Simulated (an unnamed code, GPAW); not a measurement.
# Work function of 1T-ZrSe2 monolayer at several levels

Wanted: work functions and dipole of 1T-ZrSe2 monolayer, with the cost of each level. Where a layer proves gapped, the work function hangs on where the smearing puts the Fermi level, and the band edges take its place.

Main program and level: GPAW 26.7.0 and the unnamed code; unnamed-code plane waves; layer without images along its normal, relaxation of atoms and in-plane cell, in the first sound run; inputs show where later runs differ.

## (1) The structure

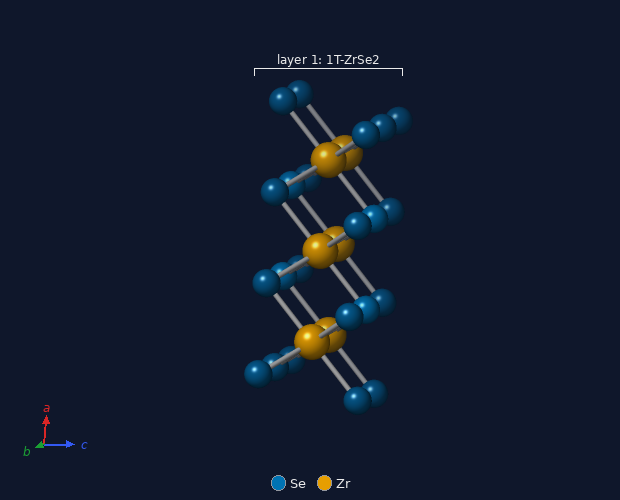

Start, viewed from the side, with the c axis across the page; selenium blue, zirconium orange. 2×1×1 cells are drawn. Some periodic images of atoms are drawn too.

The cell holds 3 atoms: 2 Se and 1 Zr. Cell: a = 3.800 Å, b = 3.800 Å, c = 21.463 Å, α = 90.0°, β = 90.0°, γ = 120.0°. Vacuum lies along c.

## (2) Relaxing the atoms

The atoms are relaxed first, since the surface dipole, and with it the work function, follows the positions of the outer layers.

File input.yaml:

```yaml
crystal:
  lattice:
    - [3.8, 0.0, 0.0]
    - [-1.9, 3.2908965344, 0.0]
    - [0.0, 0.0, 21.4633461679]
  atoms:
    - { symbol: Se, position: [0.6666666667, 0.3333333333, 0.4193195194] }
    - { symbol: Zr, position: [0.0, 0.0, 0.5] }
    - { symbol: Se, position: [0.3333333333, 0.6666666667, 0.5806804806] }
  periodic: [true, true, false]
kpoints:
  mp_grid: { grid: [9, 9, 1] }
hamiltonian:
  xc: pbe
scf:
  occupations: { method: fermi_dirac, width: 0.05 }
relax:
  f_tol: 0.01
  max_steps: 90
  cell: {}
```

Started as:

```
> dft run input.yaml --threads 4 --pin off --max-ram 8192MiB --backend cpu --events-out ev --progress --plain --runs-dir out
```

Numbers of over 12 decimals in the logs are rounded to 6 here.

The log of the run:

```text
Warning: crystal.periodic: the lattice vector that does not repeat stood 0.000° off the slab's normal, 21.463 Å along it as the deck builds it. The run solves the slab on a vector along the normal, 30.727 Å long, with every atom where it was (on the deck's vector they left 18.00 Å outside them, and the widest stretch free of ions among them is 1.73 Å). A fractional position that the run reports is one of the run's ce [...]
crystal.periodic: the lattice vector that does not repeat stood 0.000° off the slab's normal, 21.463 Å along it as the deck builds it. The run solves the slab on a vector along the normal, 30.727 Å long, with every atom where it was (on the deck's vector they left 18.00 Å outside them, and the widest stretch free of ions among them is 1.73 Å). A fractional position that the run reports is one of the run's cell, which [...]
Engine: dft, x86_64-unknown-linux-gnu
Pseudopotentials: kind: paw
Pseudopotential: Se, paw, valence charge 16, recommended cutoff 420 eV (normal), Se.paw
Pseudopotential: Zr, paw, valence charge 12, recommended cutoff 420 eV (normal), Zr.paw
Functional definition: PBE
  parameter kappa = 0.804
  parameter beta = 0.066725
  exchange = pbe_x(kappa = kappa, mu = beta*pi^2/3)
  correlation = pbe_c(beta = beta)
Crystal: 3 atoms, lattice volume = 384.250 Å³
Basis set: ecut = 420 eV, 7519 PW (Γ), exchange–correlation on 54×54×432 points (8 copies of the dense FFT grid, shifted against one another)
Bands: 27, of which v1, the nominal top of the filled ones, is band 22 counted from 1 (21 counted from 0)
Symmetry: 12 space group operations
Space group: P-3m1 (ITA 164), of the structure as read, at distance tolerance 7.3e-5 Å
k-points: 12 of 81
Non-local potential: Se, projectors of the file, l = 0: 2, l = 1: 2, l = 2: 3, l = 3: 1
Non-local potential: Zr, projectors of the file, l = 0: 3, l = 1: 2, l = 2: 2, l = 3: 2
PAW form: soft (Blöchl's): semilocal exchange-correlation on the pseudo side does not see the compensation charge
PAW one-centre angular grid: Se, 590 points (default); XC on 64 Gauss nodes
PAW one-centre angular grid: Zr, 590 points (default); XC on 64 Gauss nodes
Initial density: superposition of atomic densities (neutral atoms: chi_scale 0, normalization atom), corrected by the library's trained network
Initial wavefunctions: pseudopotential atomic-orbital guess
Functional: x = pbe(κ = 0.804, μ = 0.219515), c = pbe(β = 0.066725)
SCF iter   1: F=—  HF=-15125.857515 eV  |F-HF|=—  |Δ(HF+E_count)|=         —  Δρ=6.11e-4  dr2=2.65e-3  ethr=1.77e-3  ⟨swp⟩=11.0  Hψ=1780  notcnv=0
preconditioner: auto → LDOS  [insulator: Δε(μ)=0.173 eV  Ē_g=7.345 eV  σ=0.050 eV  W_gap=0.66  n_scr=18 (ndim 8)  ℏωp=7.6 eV  f_vac=0.769  D(μ)=0.42/eV (n_scr^D=4)  ε∞_Penn≈2.1  β→1.0]
SCF iter   2: F=—  HF=-15125.855213 eV  |F-HF|=—  |Δ(HF+E_count)|=   2.30e-3  Δρ=5.88e-4  dr2=9.05e-3  ethr=6.02e-6  ⟨swp⟩=4.0  Hψ=990  notcnv=0  defer=1
SCF iter   3: F=—  HF=-15125.853925 eV  |F-HF|=—  |Δ(HF+E_count)|=   1.29e-3  Δρ=3.26e-4  dr2=1.55e-3  ethr=6.02e-6  ⟨swp⟩=3.3  Hψ=644  notcnv=0  defer=1
SCF iter   4: F=—  HF=-15125.853725 eV  |F-HF|=—  |Δ(HF+E_count)|=   2.00e-4  Δρ=4.87e-5  dr2=3.60e-5  ethr=3.52e-6  ⟨swp⟩=1.9  Hψ=390  notcnv=0  defer=1
SCF iter   5: F=—  HF=-15125.853797 eV  |F-HF|=—  |Δ(HF+E_count)|=   7.17e-5  Δρ=1.97e-5  dr2=4.05e-6  ethr=8.18e-8  ⟨swp⟩=3.9  Hψ=724  notcnv=0  defer=1
SCF iter   6: F=-15125.853797 eV  HF=-15125.853797 eV  |F-HF|=7.46e-8  |Δ(HF+E_count)|=   1.59e-7  Δρ=2.25e-6  dr2=1.48e-8  ethr=2.27e-10  ⟨swp⟩=6.1  Hψ=1652  notcnv=0
SCF 1 converged in 6 iterations: F = -15125.853797 eV  dr2 = 1.48e-8
  greatest PAW one-centre occupation: 1.000 electrons in one spin orbital (limit 2), on the Se atom at site 2 (counted from 0), in its partial waves of l = 2
relax step   1: F+E_penalty+E_count = -15125.85379714 eV  Δ(F+E_penalty+E_count) = +0.000e0 eV  max|allowed force component| = 1.332e0 eV/Å  Δτ_max = 0.0000 Å  P = -2.631 N/m  Ω = 384.250 Å³  fix = [c, alpha, beta]  reactions: c -0.000 N/m  (6 SCF iters, dr2 threshold 1.00e-7 eV, accepted)
Crystal: 3 atoms, lattice volume = 382.177 Å³
Basis set: ecut = 420 eV, 7483 PW (Γ), exchange–correlation on 54×54×432 points (8 copies of the dense FFT grid, shifted against one another)
Initial density: handed on by an earlier stage of this run
Initial wavefunctions: those handed on with the density
iter 1 solved again at ethr=5.62e-4 eV; its pass at ethr=3.10e-3 eV (dr2=2.47e-1 eV) is discarded
SCF iter   1: F=—  HF=-15126.081152 eV  |F-HF|=—  |Δ(HF+E_count)|=         —  Δρ=4.25e-3  dr2=2.49e-1  ethr=5.62e-4  ⟨swp⟩=2.0  Hψ=1881  notcnv=0
preconditioner: auto → Resta (q_TF=auto, 1.903 Å⁻¹)  ε∞=2.0  [insulator: Δε(μ)=0.484 eV  Ē_g=7.756 eV  σ=0.050 eV  W_gap=0.98  n_scr=18 (ndim 8)  ℏωp=7.6 eV  f_vac=0.782  D(μ)=0.03/eV (n_scr^D=0)  ε∞_Penn≈2.0  vacuum switching on, ρ_ref=4.4e-3 e/Å³]
SCF iter   2: F=—  HF=-15126.054961 eV  |F-HF|=—  |Δ(HF+E_count)|=   2.62e-2  Δρ=3.14e-3  dr2=1.01e-1  ethr=5.62e-4  ⟨swp⟩=3.5  Hψ=573  notcnv=0
SCF iter   3: F=—  HF=-15126.036820 eV  |F-HF|=—  |Δ(HF+E_count)|=   1.81e-2  Δρ=1.12e-3  dr2=5.29e-3  ethr=2.29e-4  ⟨swp⟩=3.0  Hψ=590  notcnv=0
SCF iter   4: F=—  HF=-15126.035849 eV  |F-HF|=—  |Δ(HF+E_count)|=   9.70e-4  Δρ=3.08e-4  dr2=6.31e-4  ethr=1.20e-5  ⟨swp⟩=3.2  Hψ=516  notcnv=0
SCF iter   5: F=—  HF=-15126.035764 eV  |F-HF|=—  |Δ(HF+E_count)|=   8.57e-5  Δρ=7.77e-5  dr2=2.63e-5  ethr=1.43e-6  ⟨swp⟩=3.2  Hψ=594  notcnv=0
SCF iter   6: F=—  HF=-15126.035860 eV  |F-HF|=—  |Δ(HF+E_count)|=   9.62e-5  Δρ=2.22e-5  dr2=1.95e-6  ethr=5.97e-8  ⟨swp⟩=3.1  Hψ=591  notcnv=0
SCF iter   7: F=—  HF=-15126.035861 eV  |F-HF|=—  |Δ(HF+E_count)|=   1.09e-6  Δρ=5.95e-6  dr2=3.28e-7  ethr=6.82e-10  ⟨swp⟩=7.4  Hψ=1514  notcnv=0
SCF iter   8: F=-15126.035861 eV  HF=-15126.035861 eV  |F-HF|=2.82e-8  |Δ(HF+E_count)|=   1.11e-7  Δρ=1.53e-6  dr2=6.69e-9  ethr=6.82e-10  ⟨swp⟩=5.0  Hψ=1067  notcnv=0
SCF 2 converged in 8 iterations: F = -15126.035861 eV  dr2 = 6.69e-9
relax step   2: F+E_penalty+E_count = -15126.03586108 eV  Δ(F+E_penalty+E_count) = -1.821e-1 eV  max|allowed force component| = 4.984e-1 eV/Å  Δτ_max = 0.1949 Å  P = +1.352 N/m  Ω = 382.177 Å³  energy of the carried Pulay correction = +3.500e-5 eV  fix = [c, alpha, beta]  reactions: c +0.000 N/m  (8 SCF iters, dr2 threshold 3.00e-7 eV, accepted)
Crystal: 3 atoms, lattice volume = 384.565 Å³
Basis set: ecut = 420 eV, 7543 PW (Γ), exchange–correlation on 54×54×432 points (8 copies of the dense FFT grid, shifted against one another)
iter 1 solved again at ethr=6.22e-5 eV; its pass at ethr=3.10e-3 eV (dr2=2.73e-2 eV) is discarded
SCF iter   1: F=—  HF=-15126.064809 eV  |F-HF|=—  |Δ(HF+E_count)|=         —  Δρ=1.26e-3  dr2=2.48e-2  ethr=6.22e-5  ⟨swp⟩=2.0  Hψ=1696  notcnv=0
preconditioner: auto → Resta (q_TF=auto, 1.901 Å⁻¹)  ε∞=2.0  [insulator: Δε(μ)=0.567 eV  Ē_g=7.764 eV  σ=0.050 eV  W_gap=0.99  n_scr=18 (ndim 8)  ℏωp=7.6 eV  f_vac=0.777  D(μ)=0.01/eV (n_scr^D=0)  ε∞_Penn≈2.0  vacuum switching on, ρ_ref=4.4e-3 e/Å³]
SCF iter   2: F=—  HF=-15126.062525 eV  |F-HF|=—  |Δ(HF+E_count)|=   2.28e-3  Δρ=1.04e-3  dr2=1.25e-2  ethr=5.64e-5  ⟨swp⟩=3.0  Hψ=592  notcnv=0
SCF iter   3: F=—  HF=-15126.060430 eV  |F-HF|=—  |Δ(HF+E_count)|=   2.10e-3  Δρ=2.97e-4  dr2=3.80e-4  ethr=2.85e-5  ⟨swp⟩=2.3  Hψ=479  notcnv=0
SCF iter   4: F=—  HF=-15126.060344 eV  |F-HF|=—  |Δ(HF+E_count)|=   8.54e-5  Δρ=9.94e-5  dr2=7.94e-5  ethr=8.63e-7  ⟨swp⟩=3.7  Hψ=575  notcnv=0
SCF iter   5: F=—  HF=-15126.060427 eV  |F-HF|=—  |Δ(HF+E_count)|=   8.33e-5  Δρ=2.29e-5  dr2=2.39e-6  ethr=1.80e-7  ⟨swp⟩=3.0  Hψ=545  notcnv=0
SCF iter   6: F=-15126.060429 eV  HF=-15126.060428 eV  |F-HF|=2.21e-7  |Δ(HF+E_count)|=   8.52e-7  Δρ=7.77e-6  dr2=2.04e-7  ethr=6.82e-10  ⟨swp⟩=7.1  Hψ=1542  notcnv=0
SCF 3 converged in 6 iterations: F = -15126.060429 eV  dr2 = 2.04e-7
relax step   3: F+E_penalty+E_count = -15126.06042852 eV  Δ(F+E_penalty+E_count) = -2.457e-2 eV  max|allowed force component| = 5.043e-2 eV/Å  Δτ_max = 0.0494 Å  P = -0.147 N/m  Ω = 384.565 Å³  energy of the carried Pulay correction = -5.311e-6 eV  fix = [c, alpha, beta]  reactions: c -0.000 N/m  (6 SCF iters, dr2 threshold 3.00e-7 eV, accepted)
[...]
relax step   4: F+E_penalty+E_count = -15126.06070902 eV  Δ(F+E_penalty+E_count) = -2.805e-4 eV  max|allowed force component| = 1.621e-3 eV/Å  Δτ_max = 0.0044 Å  P = -0.012 N/m  Ω = 384.275 Å³  energy of the carried Pulay correction = -4.255e-7 eV  fix = [c, alpha, beta]  reactions: c -0.000 N/m  (5 SCF iters, dr2 threshold 1.59e-7 eV, accepted)
Initial wavefunctions: pseudopotential atomic-orbital guess (no wavefunctions were taken with the density)
iter 1 solved again at ethr=8.96e-7 eV; its pass at ethr=3.10e-3 eV (dr2=3.94e-4 eV) is discarded
SCF iter   1: F=—  HF=-15126.060611 eV  |F-HF|=—  |Δ(HF+E_count)|=         —  Δρ=1.88e-6  dr2=1.33e-8  ethr=8.96e-7  ⟨swp⟩=5.4  Hψ=2902  notcnv=0
eigensolver tolerance schedule: the retry pair's looser diagonalisation over-reported the residual by 29726.41 of it (diagonalisation noise at an unbounded share of the residual, at the tolerance the schedule requests for it); recorded, not acted on — ethr = c·dr2/N_el stays at c = 1.0e-1
preconditioner: auto → Resta (q_TF=auto, 1.901 Å⁻¹)  ε∞=2.0  [insulator: Δε(μ)=0.527 eV  Ē_g=7.735 eV  σ=0.050 eV  W_gap=0.99  n_scr=18 (ndim 8)  ℏωp=7.6 eV  f_vac=0.777  D(μ)=0.02/eV (n_scr^D=0)  ε∞_Penn≈2.0  vacuum switching on, ρ_ref=4.3e-3 e/Å³]
SCF iter   2: F=—  HF=-15126.060710 eV  |F-HF|=—  |Δ(HF+E_count)|=   9.88e-5  Δρ=1.77e-6  dr2=1.25e-8  ethr=3.01e-11  ⟨swp⟩=6.2  Hψ=1191  notcnv=0
SCF iter   3: F=—  HF=-15126.060710 eV  |F-HF|=—  |Δ(HF+E_count)|=   5.40e-9  Δρ=8.46e-7  dr2=5.60e-9  ethr=2.83e-11  ⟨swp⟩=2.2  Hψ=469  notcnv=0
SCF iter   4: F=—  HF=-15126.060710 eV  |F-HF|=—  |Δ(HF+E_count)|=   4.95e-9  Δρ=4.57e-7  dr2=1.83e-9  ethr=1.27e-11  ⟨swp⟩=3.2  Hψ=554  notcnv=0
SCF iter   5: F=—  HF=-15126.060710 eV  |F-HF|=—  |Δ(HF+E_count)|=  7.64e-10  Δρ=2.33e-7  dr2=2.94e-10  ethr=4.16e-12  ⟨swp⟩=2.6  Hψ=460  notcnv=0
SCF iter   6: F=-15126.060710 eV  HF=-15126.060710 eV  |F-HF|=1.86e-10  |Δ(HF+E_count)|=  2.69e-10  Δρ=4.56e-8  dr2=1.33e-11  ethr=1.00e-12  ⟨swp⟩=7.2  Hψ=2062  notcnv=0
SCF 5 converged in 6 iterations: F = -15126.060710 eV  dr2 = 1.33e-11
relax step   5: F+E_penalty+E_count = -15126.06070954 eV  Δ(F+E_penalty+E_count) = -5.195e-7 eV  max|allowed force component| = 1.616e-3 eV/Å  Δτ_max = 0.0000 Å  P = -0.010 N/m  Ω = 384.275 Å³  fix = [c, alpha, beta]  reactions: c -0.000 N/m  stress off target by 1.04e-2 N/m on what of the cell is left free  SCF on the basis re-selected at this cell (its energy is not comparable with the rows above)  (6 SCF iters)
basis re-selected at this cell: Δ(F+E_penalty+E_count) = -5.195e-7 eV, ΔP = +0.001 N/m vs the last step (what re-selecting the basis moved, of the pressure what is left beyond the Pulay correction that the steps carried, after the strain that the cell walked since its last selection, with what the two solves' SCF thresholds leave and, on support functions, any second-order correction that the steps lacked; it is no m [...]
SCF converged after 6 iterations
Free energy (F): -15126.060710 eV
Harris-Foulkes:  -15126.060710 eV  (|F-HF|=1.86e-10)
Internal energy: -15126.060425 eV  (E = F + TS)
E sigma→0 (E₀):  -15126.060567 eV
Entropy (-TS):   -0.000285 eV (-0.095 meV/atom)
Fermi energy:    -5.391034 eV
--- Per-component energies (eV) ---
  E_band       = -1523.577654
  E_kinetic    = 569.042489
  E_local      = -90131.862672  (includes V_loc(G=0)·N_el)
  E_nonlocal   = -1114.125042
  E_hartree    = 44590.803251
  E_xc         = -370.641178
  E_vxc        = -387.871634  (∫ρ·V_xc dr)
  E_paw        = -6775.277049  (= ΣΔE_a)
  E_vpaw       = 359.633263  (= ΣTr[D̂ρ^β])
  E_aug_tail   = -0.001171  (compensation charges beyond the density's cutoff)
  E_ewald      = 38106.000947
  E_smearing   = -0.000285  (= −TS)
  E_closure    = 0.000000  (closes the sum)
  Σ components = -15126.060710   (vs F -15126.060710, Δ=0.00e0)
--- Forces (eV/Å), atoms counted from 1 ---
  atom   1  Se     0.00000000     0.00000000     0.00161597
  atom   2  Zr     0.00000000    -0.00000000     0.00000000
  atom   3  Se     0.00000000    -0.00000000    -0.00161597
  max |Σ_I F_I| component: 9.25e-18 eV/Å
--- 2D stress c σ (N/m, compression-positive) ---
       -0.010355       0.000000      -0.000000
       -0.000000      -0.010355      -0.000000
       -0.000000      -0.000000      -0.000000
  P = ½ c Tr σ = -0.0104 N/m
--- Relaxed structure (4 steps of the walk, 4 accepted, 1 SCFs on fresh bases) ---
  F+E_penalty+E_count = -15126.06070954 eV   max|allowed force component| = 1.616e-3 eV/Å   (the final SCF, on the basis selected at the relaxed cell)
  cell:  # Å, volume = 384.2751 Å³
    - [3.800125, 0.0, 0]
    - [-1.900062, 3.291005, 0]
    - [0, 0, 30.726692]
  atoms:
    - { symbol: Se, position: [0.666667, 0.333333, 0.297786] }
    - { symbol: Zr, position: [0, 0, 0.349262] }
    - { symbol: Se, position: [0.333333, 0.666667, 0.400739] }
```

Elapsed: 5.5 s, on 4 threads of AMD EPYC 9R14 (Zen 4), shared host; peak memory 0.84 GiB.

The steps of the relaxation:

| step | energy less that of the first step (eV) | largest force component (eV/Å) | volume (Å³) |
| --- | --- | --- | --- |
| 1 | 0.0000 | 1.3322 | 384.25 |
| 2 | -0.1821 | 0.4984 | 382.18 |
| 3 | -0.2066 | 0.0504 | 384.57 |
| 4 | -0.2069 | 0.0016 | 384.28 |
| 5* | -0.2069 | 0.0016 | 384.28 |

Relaxation steps marked * repeat the geometry before them on a plane-wave basis chosen anew for their cell, so energy and pressure can jump there.

The run keeps the 12 symmetry operations that it works with, so distortions that break them were not tested.

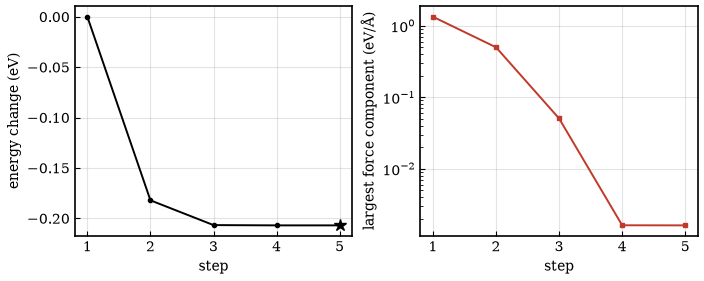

Energy and largest force along the relaxation. Stars mark steps on a basis chosen anew.

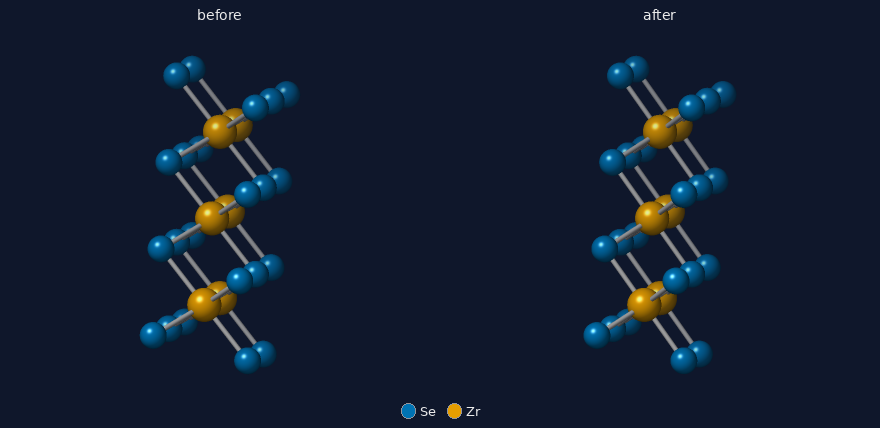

Before and after, at one scale.

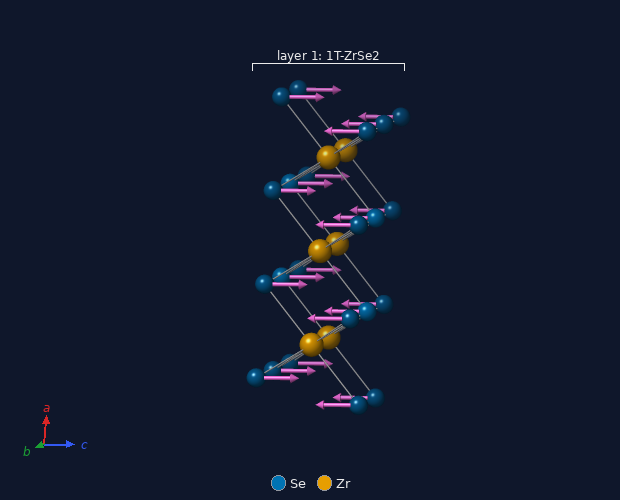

Displacements in the relaxation, exaggerated, measured against the changing cell; the longest in the cell stands for 0.15 Å. 2×1×1 cells are drawn. Some periodic images of atoms are drawn too.

| cell as run | before | after | change |
| --- | --- | --- | --- |
| a (Å) | 3.800 | 3.800 | +0.0 % |
| b (Å) | 3.800 | 3.800 | +0.0 % |

The atoms that moved most (Å, along periodic axes as changes of fractional coordinates times the final cell, across vacuum about the mean position):

| atom | dx | dy | dz | length |
| --- | --- | --- | --- | --- |
| Se1 | 0.000 | 0.000 | 0.150 | 0.150 |
| Se3 | 0.000 | 0.000 | -0.150 | 0.150 |

Final coordinates:

```xyz
3
Lattice="3.8001 0.0000 0.0000 -1.9001 3.2910 0.0000 0.0000 0.0000 30.7267" Properties=species:S:1:pos:R:3
Se    1.9001    1.0970    9.1500
Zr    0.0000    0.0000   10.7317
Se    0.0000    2.1940   12.3134
```

This step gave:

| Property | Result |
| --- | --- |
| free energy | -15126.0607 eV |
| gap by band count | 0.5271 eV |
| symmetry operations | 12 |

The relaxation lowered the energy of the cell by 0.207 eV.

[end of part 1 of 3]

[Logs are printed without paths, hosts, clocks, repeated set-up lines and the standing remarks that a program may print on its own settings, such as how far it seeks lower states.]

[Hosts, paths, dates, database ids (printed as entryN), source tags and the programs' standing remarks are cut or masked in the printed files.]
